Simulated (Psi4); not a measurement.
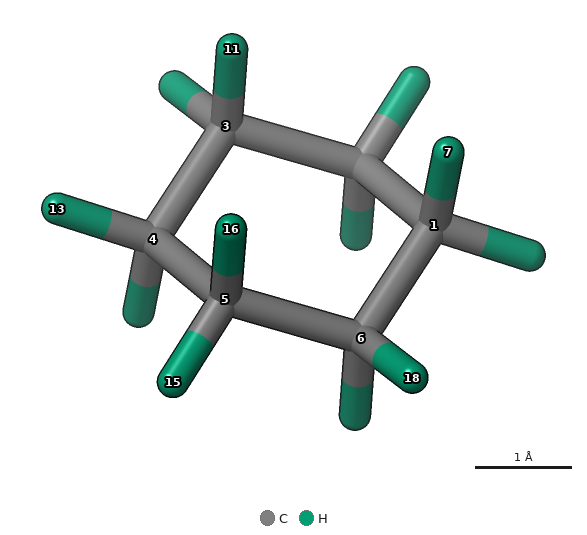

**Figure 1.** The structure as given in the input (stick view, seen at a tilt; atoms are numbered from 1 in the order of the input). Bond lengths as drawn: C–C 1.52 Å and C–H 1.09 to 1.10 Å.

## Run report: C₆H₁₂ (charge +1), single-point calculation (part 1 of 2)

C₆H₁₂ (cyclohexane), charge +1, multiplicity 2, computed with MP2/6-31G*, UHF (Psi4 1.11).

The geometry is that of the parent species in another charge or spin state. The geometry comes from this level: PBE0-D4/def2-TZVP.

Log:
```
Psi4 1.11 release

   => Loading Basis Set <=

    Name: 6-31G*
    Role: ORBITAL
    Keyword: BASIS

         ---------------------------------------------------------
                                   SCF
                              UHF Reference
                        1 Threads,   2098 MiB Core
         ---------------------------------------------------------

  ==> Geometry <==

    Molecular point group: c1
    Full point group: Ci

    Geometry (in Angstrom), charge = 1, multiplicity = 2:

       Center              X                  Y                   Z               Mass
    ------------   -----------------  -----------------  -----------------  -----------------
         C           -0.674400000000     1.121620000000    -0.670170000000    12.000000000000
         C            0.748090000000     1.257610000000    -0.143380000000    12.000000000000
         C            1.462600000000    -0.087190000000    -0.122410000000    12.000000000000
         C            0.674400000000    -1.121620000000     0.670170000000    12.000000000000
         C           -0.748090000000    -1.257610000000     0.143380000000    12.000000000000
         C           -1.462600000000     0.087190000000     0.122410000000    12.000000000000
         H           -0.639430000000     0.816280000000    -1.723860000000     1.007825032230
         H           -1.183830000000     2.089710000000    -0.644310000000     1.007825032230
         H            1.309880000000     1.977570000000    -0.746220000000     1.007825032230
         H            0.716030000000     1.662980000000     0.876120000000     1.007825032230
         H            1.587310000000    -0.443510000000    -1.153050000000     1.007825032230
         H            2.469350000000     0.023290000000     0.291850000000     1.007825032230
         H            1.183830000000    -2.089710000000     0.644310000000     1.007825032230
         H            0.639430000000    -0.816280000000     1.723860000000     1.007825032230
         H           -1.309880000000    -1.977570000000     0.746220000000     1.007825032230
         H           -0.716030000000    -1.662980000000    -0.876120000000     1.007825032230
         H           -1.587310000000     0.443510000000     1.153050000000     1.007825032230
         H           -2.469350000000    -0.023290000000    -0.291850000000     1.007825032230

  Running in c1 symmetry.

  Rotational constants: A =      0.14531  B =      0.14530  C =      0.08305 [cm^-1]
  Rotational constants: A =   4356.32679  B =   4356.02203  C =   2489.64278 [MHz]
  Nuclear repulsion =  256.997799272149564

  Charge       = 1
  Multiplicity = 2
  Electrons    = 47
  Nalpha       = 24
  Nbeta        = 23

  ==> Algorithm <==

  SCF Algorithm Type is PK.
  DIIS enabled.
  MOM disabled.
  Fractional occupation disabled.
  Guess Type is SAD.
  Energy threshold   = 1.00e-09
  Density threshold  = 1.00e-08
  Integral threshold = 1.00e-12

  ==> Primary Basis <==

  Basis Set: 6-31G*
    Blend: 6-31G*
    Number of shells: 60
    Number of basis functions: 108
    Number of Cartesian functions: 114
    Spherical Harmonics?: true
    Max angular momentum: 2

  ==> Integral Setup <==

  Using in-core PK algorithm.
   Calculation information:
      Number of atoms:                  18
      Number of AO shells:              60
      Number of primitives:            138
      Number of atomic orbitals:       114
      Number of basis functions:       108

      Integral cutoff                 1.00e-12
      Number of threads:                 1

  Performing in-core PK
  Using 34650882 doubles for integral storage.
  We computed 1604983 shell quartets total.
  Whereas there are 1675365 unique shell quartets.

  ==> DiskJK: Disk-Based J/K Matrices <==

    J tasked:                  Yes
    K tasked:                  Yes
    wK tasked:                  No
    Memory [MiB]:             1573
    Schwarz Cutoff:          1E-12

  Minimum eigenvalue in the overlap matrix is 5.2939990663E-03.
  Reciprocal condition number of the overlap matrix is 8.6235718184E-04.
    Using symmetric orthogonalization.

  ==> Pre-Iterations <==

  SCF Guess: Superposition of Atomic Densities via on-the-fly atomic UHF (no occupation information).

   -------------------------
    Irrep   Nso     Nmo
   -------------------------
     A        108     108
   -------------------------
    Total     108     108
   -------------------------

  ==> Iterations <==

                        Total Energy        Delta E     RMS |[F,P]|

   @UHF iter SAD:  -233.67603702663234   -2.33676e+02   0.00000e+00
   @UHF iter   1:  -233.67622065831472   -1.83632e-04   3.43193e-03 ADIIS/DIIS
   @UHF iter   2:  -233.76961498254639   -9.33943e-02   1.27168e-03 ADIIS/DIIS
   @UHF iter   3:  -233.78018641515891   -1.05714e-02   4.60038e-04 ADIIS/DIIS
   @UHF iter   4:  -233.78205142471546   -1.86501e-03   8.28927e-05 DIIS
   @UHF iter   5:  -233.78215760190932   -1.06177e-04   3.44295e-05 DIIS
   @UHF iter   6:  -233.78218410524318   -2.65033e-05   1.23946e-05 DIIS
   @UHF iter   7:  -233.78218812659975   -4.02136e-06   1.98903e-06 DIIS
   @UHF iter   8:  -233.78218824491955   -1.18320e-07   9.75815e-07 DIIS
   @UHF iter   9:  -233.78218832174363   -7.68241e-08   9.16806e-07 DIIS
   @UHF iter  10:  -233.78218833987358   -1.81300e-08   9.38510e-07 DIIS
   @UHF iter  11:  -233.78218816549793    1.74376e-07   6.48207e-07 DIIS
   @UHF iter  12:  -233.78218807056868    9.49292e-08   2.39267e-07 DIIS
   @UHF iter  13:  -233.78218806461416    5.95452e-09   3.30095e-08 DIIS
   @UHF iter  14:  -233.78218806461848   -4.32010e-12   6.32436e-09 DIIS
  Energy and wave function converged.

  ==> Post-Iterations <==

   @Spin Contamination Metric:   1.113954176E-02
   @S^2 Expected:                7.500000000E-01
   @S^2 Observed:                7.611395418E-01
   @S   Expected:                5.000000000E-01
   @S   Observed:                5.000000000E-01

    Orbital Energies [Eh]
    ---------------------

    Alpha Occupied:

       1A    -11.424812     2A    -11.424538     3A    -11.424538
       4A    -11.423923     5A    -11.423922     6A    -11.423591
       7A     -1.336400     8A     -1.220334     9A     -1.220329
      10A     -1.043972    11A     -1.043968    12A     -0.977790
      13A     -0.858524    14A     -0.821900    15A     -0.821888
      16A     -0.813022    17A     -0.733030    18A     -0.733028
      19A     -0.726509    20A     -0.711250    21A     -0.711235
      22A     -0.679766    23A     -0.632884    24A     -0.632882

    Alpha Virtual:

      25A      0.041001    26A      0.058536    27A      0.094453
      28A      0.094469    29A      0.120882    30A      0.131232
      31A      0.144560    32A      0.144581    33A      0.149083
      34A      0.149089    35A      0.161000    36A      0.161010
      37A      0.217539    38A      0.217546    39A      0.228989
      40A      0.265510    41A      0.265511    42A      0.277496
      43A      0.515316    44A      0.517997    45A      0.538966
      46A      0.538976    47A      0.543375    48A      0.586998
      49A      0.587008    50A      0.707312    51A      0.707319
      52A      0.744597    53A      0.791253    54A      0.801775
      55A      0.801785    56A      0.834201    57A      0.869073
      58A      0.869162    59A      0.931222    60A      0.931227
      61A      0.940031    62A      0.947927    63A      0.954472
      64A      0.954502    65A      0.996095    66A      0.996096
      67A      1.038773    68A      1.051881    69A      1.056181
      70A      1.056182    71A      1.075373    72A      1.212800
      73A      1.212851    74A      1.432400    75A      1.432417
      76A      1.451483    77A      1.451626    78A      1.596701
      79A      1.644201    80A      1.761616    81A      1.761639
      82A      1.814285    83A      1.832631    84A      1.995149
      85A      1.995352    86A      2.011675    87A      2.011687
      88A      2.092144    89A      2.092221    90A      2.114767
      91A      2.146418    92A      2.196798    93A      2.273826
      94A      2.273853    95A      2.396532    96A      2.396540
      97A      2.483277    98A      2.483305    99A      2.521465
     100A      2.524039   101A      2.524127   102A      2.533826
     103A      2.771660   104A      2.771675   105A      2.826880
     106A      2.853301   107A      2.853311   108A      2.933562

    Beta Occupied:

       1A    -11.423294     2A    -11.423018     3A    -11.423017
       4A    -11.422385     5A    -11.422384     6A    -11.422023
       7A     -1.321060     8A     -1.204986     9A     -1.204984
      10A     -1.023958    11A     -1.023951    12A     -0.924576
      13A     -0.852076    14A     -0.798202    15A     -0.776516
      16A     -0.776498    17A     -0.727945    18A     -0.727942
      19A     -0.724764    20A     -0.628877    21A     -0.628874
      22A     -0.622515    23A     -0.622506

    Beta Virtual:

      24A     -0.401584    25A      0.046050    26A      0.074133
      27A      0.098796    28A      0.098811    29A      0.126046
      30A      0.140825    31A      0.152087    32A      0.152088
      33A      0.156791    34A      0.156823    35A      0.163243
      36A      0.163252    37A      0.222661    38A      0.222670
      39A      0.237780    40A      0.273288    41A      0.273289
      42A      0.275375    43A      0.516903    44A      0.538527
      45A      0.547136    46A      0.551864    47A      0.551873
      48A      0.598058    49A      0.598069    50A      0.713755
      51A      0.713765    52A      0.758821    53A      0.803381
      54A      0.805319    55A      0.805328    56A      0.835094
      57A      0.877943    58A      0.878031    59A      0.947640
      60A      0.947647    61A      0.957274    62A      0.962832
      63A      0.969721    64A      0.969752    65A      1.005808
      66A      1.005812    67A      1.041507    68A      1.058537
      69A      1.065824    70A      1.065824    71A      1.091619
      72A      1.217460    73A      1.217512    74A      1.439370
      75A      1.439381    76A      1.457993    77A      1.458141
      78A      1.602194    79A      1.646212    80A      1.766215
      81A      1.766238    82A      1.822548    83A      1.834046
      84A      2.001248    85A      2.001429    86A      2.018850
      87A      2.018864    88A      2.101445    89A      2.101524
      90A      2.122563    91A      2.156747    92A      2.205909
      93A      2.276113    94A      2.276141    95A      2.403120
      96A      2.403125    97A      2.489397    98A      2.489426
      99A      2.533839   100A      2.533928   101A      2.534201
     102A      2.540808   103A      2.777547   104A      2.777561
     105A      2.826719   106A      2.856114   107A      2.856126
     108A      2.935390

    Final Occupation by Irrep:
              A
    DOCC [    23 ]
    SOCC [     1 ]
    NA   [    24 ]
    NB   [    23 ]

  @UHF Final Energy:  -233.78218806461848

   => Energetics <=

    Nuclear Repulsion Energy =            256.9977992721495639
    One-Electron Energy =                -814.1695863337400851
    Two-Electron Energy =                 323.3895989969720404
    Total Energy =                       -233.7821880646184809

  UHF NO Occupations:
  HONO-2 :   22  A 1.9990175
  HONO-1 :   23  A 1.9987062
  HONO-0 :   24  A 1.0000000
  LUNO+0 :   25  A 0.0012938
  LUNO+1 :   26  A 0.0009825
  LUNO+2 :   27  A 0.0009823
  LUNO+3 :   28  A 0.0008794

Computation Completed

Properties will be evaluated at   0.000000,   0.000000,   0.000000 [a0]

Properties computed using the SCF density matrix

 Multipole Moments:
```

Timing: the Psi4 run behind this (18 atoms in its input) took 19 s of wall time on one thread of Intel Xeon Platinum 8223CL (Skylake/Cascade Lake). The command was `psi4 -i calc.inp -o calc.out -n 1`. The host was shared, so the time is rough.
